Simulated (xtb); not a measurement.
**One shape, several levels: doublet C2H7BFGa+**

Aim: a comparison of 3 runs (GFN2-xTB, GFN0-xTB, GFN1-xTB) of doublet C2H7BFGa+. 

Program for the calculation: xtb 6.7.1.

16 further runs of the same task are left out: 16 set aside as unsound or not needed.

## Step 1: The system as given

The species is C2H7BFGa+ (12 atoms), meant as a doublet with charge +1. As SMILES of the parent species, `FBC[CH2][GaH2]`. The shape comes from GFN2-xTB, which is rough for such elements, and wasn't checked as a minimum. This is one conformer, not always the lowest. That shape belongs to the parent species and isn't relaxed for this state.

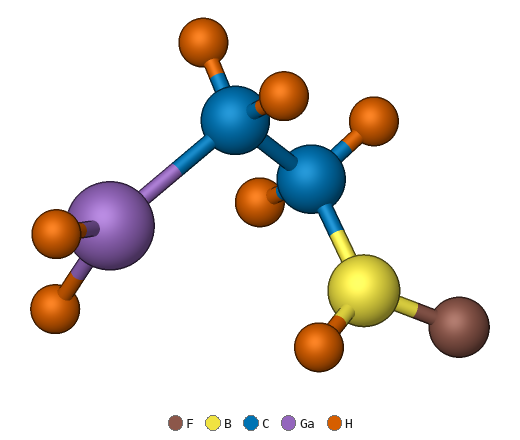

Viewed from a chosen angle; fluorine brown, boron yellow, carbon blue, gallium purple, hydrogen orange.

## Step 2: Energy and forces at GFN2-xTB (run 1)

start.xyz

```xyz
12

F     -1.13481     0.83452     2.59435
B     -0.83687     0.56992     1.34429
C      0.44660    -0.25751     0.97475
C      1.01467     0.05934    -0.42325
Ga    -0.42076    -0.29279    -1.82926
H     -1.59793     0.95846     0.52007
H      0.13678    -1.31384     0.98737
H      1.22869    -0.17455     1.73525
H      1.91706    -0.54275    -0.59437
H      1.33269     1.10859    -0.47088
H     -0.64010     0.54611    -3.16026
H     -1.44602    -1.49548    -1.67806
```

Launch:

```console
$ xtb --grad -c 1 -u 1 --gfn 2 -- start.xyz | tee xtb.out
```

The log of the run:

```text
* xtb version 6.7.1
[...]
          :  # basis functions                  33          :
[...]
          :  # electrons                        27          :
[...]
          :  Hamiltonian                  GFN2-xTB          :
[...]
          :  net charge                          1          :
          :  unpaired electrons                  1          :
[...]
   *** convergence criteria satisfied after 17 iterations ***
[...]
         ::                     SUMMARY                     ::
         :::::::::::::::::::::::::::::::::::::::::::::::::::::
         :: total energy             -14.512429121500 Eh    ::
         :: gradient norm              0.069921741150 Eh/a0 ::
         :: HOMO-LUMO gap              4.450999294530 eV    ::
         ::.................................................::
         :: SCC energy               -14.638244034356 Eh    ::
         :: -> isotropic ES            0.138280967467 Eh    ::
         :: -> anisotropic ES         -0.009652605858 Eh    ::
         :: -> anisotropic XC          0.002466227465 Eh    ::
         :: -> dispersion             -0.005263337305 Eh    ::
         :: repulsion energy           0.125814912855 Eh    ::
         :: add. restraining           0.000000000000 Eh    ::
         :: total charge               1.000000000000 e     ::
         :::::::::::::::::::::::::::::::::::::::::::::::::::::
[...]
        14        1.0753           -0.5998878             -16.3238 (HOMO)
        15                         -0.4363166             -11.8728 (LUMO)
[...]
     #   Z          covCN         q      C6AA      α(0)
     1   9 F        0.722    -0.160    10.835     3.887
     2   5 B        2.556     0.383    16.817     7.030
     3   6 C        3.747    -0.145    23.376     6.896
     4   6 C        3.674    -0.092    22.517     6.800
     5  31 Ga       2.667     0.348   209.965    32.495
     6   1 H        0.933    -0.008     3.194     2.794
     7   1 H        0.923     0.139     1.468     1.895
     8   1 H        0.924     0.178     1.220     1.727
     9   1 H        0.923     0.149     1.401     1.851
    10   1 H        0.924     0.135     1.495     1.912
    11   1 H        0.894     0.054     2.272     2.359
    12   1 H        0.894     0.020     2.742     2.591
[...]
     #   Z sym  total        # sym  WBO       # sym  WBO       # sym  WBO
 ---------------------------------------------------------------------------
     1   9 F    1.336 --     2 B    1.241
     2   5 B    3.255 --     1 F    1.241     3 C    0.973     6 H    0.886
     3   6 C    3.952 --     4 C    1.089     2 B    0.973     7 H    0.897
                             8 H    0.848
     4   6 C    3.804 --     3 C    1.089    10 H    0.912     9 H    0.899
                             5 Ga   0.653
     5  31 Ga   2.381 --    12 H    0.700    11 H    0.685     4 C    0.653
     6   1 H    0.995 --     2 B    0.886
     7   1 H    0.980 --     3 C    0.897
     8   1 H    0.952 --     3 C    0.848
     9   1 H    0.974 --     4 C    0.899
    10   1 H    0.981 --     4 C    0.912
    11   1 H    0.923 --     5 Ga   0.685    12 H    0.149
[...]
molecular dipole:
                 x           y           z       tot (Debye)
 q only:        0.391      -0.259      -1.047
   full:        0.605      -0.271      -1.044       3.144
molecular quadrupole (traceless):
[...]
          | TOTAL ENERGY              -14.512429121500 Eh   |
          | GRADIENT NORM               0.069921741150 Eh/α |
          | HOMO-LUMO GAP               4.450999294530 eV   |
           -------------------------------------------------
[...]
```

Standard error:

```text
normal termination of xtb
```

It took 0.084 s on 1 thread of Intel Xeon Platinum 8259CL at 2.50GHz (Skylake/Cascade Lake), shared host.

## Step 3: Energy and forces at GFN0-xTB (run 2)

.CHRG

```
1
```

.UHF

```
1
```

struc.xyz

```xyz
12

F     -1.134810     0.834520     2.594350
B     -0.836870     0.569920     1.344290
C      0.446600    -0.257510     0.974750
C      1.014670     0.059340    -0.423250
Ga    -0.420760    -0.292790    -1.829260
H     -1.597930     0.958460     0.520070
H      0.136780    -1.313840     0.987370
H      1.228690    -0.174550     1.735250
H      1.917060    -0.542750    -0.594370
H      1.332690     1.108590    -0.470880
H     -0.640100     0.546110    -3.160260
H     -1.446020    -1.495480    -1.678060
```

Launch:

```console
$ xtb struc.xyz --json --gfn 0 --grad > run.log
```

The log of the run, cut to the lines that bear on the results:

```text
* xtb version 6.7.1
[...]
          :  # basis functions                  40          :
[...]
          :  # electrons                        27          :
[...]
 Zeroth order Hamiltonian       ...        0 min,  0.001 sec ( 11.197%)
[...]
         ::                     SUMMARY                     ::
         :::::::::::::::::::::::::::::::::::::::::::::::::::::
         :: total energy             -12.872421027758 Eh    ::
         :: gradient norm              0.073048762908 Eh/a0 ::
         :: HOMO-LUMO gap              4.957840246367 eV    ::
         ::.................................................::
         :: H0 energy                -14.289029146689 Eh    ::
         :: repulsion energy           0.148306408599 Eh    ::
         :: electrostat energy         1.292105663409 Eh    ::
         :: -> Gsolv                   0.000000000000 Eh    ::
         ::    -> Gsasa                0.000000000000 Eh    ::
         ::    -> Gshift               0.000000000000 Eh    ::
         :: dispersion energy         -0.002455039848 Eh    ::
         :: short-range corr.         -0.021348913229 Eh    ::
         :: add. restraining           0.000000000000 Eh    ::
         :: total charge               1.000000000000 e     ::
         :::::::::::::::::::::::::::::::::::::::::::::::::::::
[...]
        14        1.0008           -0.4173062             -11.3555 (HOMO)
        15                         -0.2351089              -6.3976 (LUMO)
[...]
          | TOTAL ENERGY              -12.872421027758 Eh   |
          | GRADIENT NORM               0.073048762908 Eh/α |
          | HOMO-LUMO GAP               4.957840246367 eV   |
           -------------------------------------------------
[...]
```

Standard error:

```text
normal termination of xtb
```

It took 0.059 s on 1 thread of Intel Xeon Platinum 8259CL at 2.50GHz (Skylake/Cascade Lake), shared host.

## Step 4: Energy and forces at GFN1-xTB (run 3)

mol.coord

```
$coord
     -2.144480103487      1.577014245523      4.902610971423  f
     -1.581455101916      1.076992712947      2.540339932073  b
      0.843951687258     -0.486623374352      1.842010539979  c
      1.917448406874      0.112136348235     -0.799826582248  c
     -0.795121164198     -0.553292912029     -3.456800410733  ga
     -3.019650066323      1.811226901409      0.982789865634  h
      0.258476739326     -2.482797771578      1.865858883672  h
      2.321887592066     -0.329851695053      3.279147257757  h
      3.622718364475     -1.025648854141     -1.123196516694  h
      2.518419109028      2.094931484499     -0.889834237564  h
     -1.209613692373      1.031998333919     -5.972025882610  h
     -2.732581770731     -2.826047624855     -3.171073820690  h
$end
```

Launch:

```console
$ xtb --gfn 1 -c 1 --uhf 1 --grad --json --parallel 1 -- mol.coord | tee mol.out
```

The log of the run:

```text
* xtb version 6.7.1
[...]
          :  # basis functions                  40          :
[...]
          :  # electrons                        27          :
[...]
          :  Hamiltonian                  GFN1-xTB          :
[...]
          :  net charge                          1          :
          :  unpaired electrons                  1          :
[...]
   *** convergence criteria satisfied after 14 iterations ***
[...]
         ::                     SUMMARY                     ::
         :::::::::::::::::::::::::::::::::::::::::::::::::::::
         :: total energy             -15.357247943856 Eh    ::
         :: gradient norm              0.066297951617 Eh/a0 ::
         :: HOMO-LUMO gap              4.950652024660 eV    ::
         ::.................................................::
         :: SCC energy               -15.489481593265 Eh    ::
         :: -> electrostatic           0.115183269172 Eh    ::
         :: repulsion energy           0.135850685535 Eh    ::
         :: dispersion energy         -0.003617036126 Eh    ::
         :: halogen bond corr.         0.000000000000 Eh    ::
         :: add. restraining           0.000000000000 Eh    ::
         :: total charge               1.000000000000 e     ::
         :::::::::::::::::::::::::::::::::::::::::::::::::::::
[...]
        14        1.0150           -0.6245912             -16.9960 (HOMO)
        15                         -0.4426581             -12.0453 (LUMO)
[...]
     #   Z sym  total        # sym  WBO       # sym  WBO       # sym  WBO
 ---------------------------------------------------------------------------
     1   9 f    1.257 --     2 b    1.157
     2   5 b    3.134 --     1 f    1.157     3 c    0.964     6 h    0.859
     3   6 c    3.966 --     4 c    1.094     2 b    0.964     7 h    0.923
                             8 h    0.873
     4   6 c    3.774 --     3 c    1.094    10 h    0.943     9 h    0.932
                             5 ga   0.601
     5  31 ga   2.537 --    12 h    0.824    11 h    0.803     4 c    0.601
     6   1 h    0.999 --     2 b    0.859
     7   1 h    0.995 --     3 c    0.923
     8   1 h    0.975 --     3 c    0.873
     9   1 h    0.991 --     4 c    0.932
    10   1 h    0.996 --     4 c    0.943
    11   1 h    0.979 --     5 ga   0.803
[...]
          | TOTAL ENERGY              -15.357247943856 Eh   |
          | GRADIENT NORM               0.066297951617 Eh/α |
          | HOMO-LUMO GAP               4.950652024660 eV   |
           -------------------------------------------------
[...]
```

Standard error:

```text
normal termination of xtb
```

Wall time 0.076 s (1 thread of Intel Xeon Platinum 8259CL at 2.50GHz (Skylake/Cascade Lake), shared host).

## Step 5: The series

```tsv
run	level	energy (Eh)	HOMO energy (eV)	LUMO energy (eV)	dispersion energy (kJ/mol)	wall time
1	GFN2-xTB	-14.512429	-16.32	-11.87	-13.82	0.084 s
2	GFN0-xTB	-12.872421	-11.36	-6.40	-6.45	0.059 s
3	GFN1-xTB	-15.357248	-17.00	-12.05	-9.50	0.076 s
```

## Step 6: What came out

| quantity | value |
| --- | --- |
| run 3: total energy | -15.35725 Eh |
| run 3: HOMO energy (partly filled) | -17.00 eV |
| run 3: LUMO energy | -12.05 eV |
| run 3: dispersion energy | -9.50 kJ/mol |
| run 3: largest force on an atom | 2.288 eV/Å |

**Reading.** Force-field and semi-empirical energies have zeros of their own, so their totals don't compare. All runs together took 0.22 s, the longest 0.084 s.
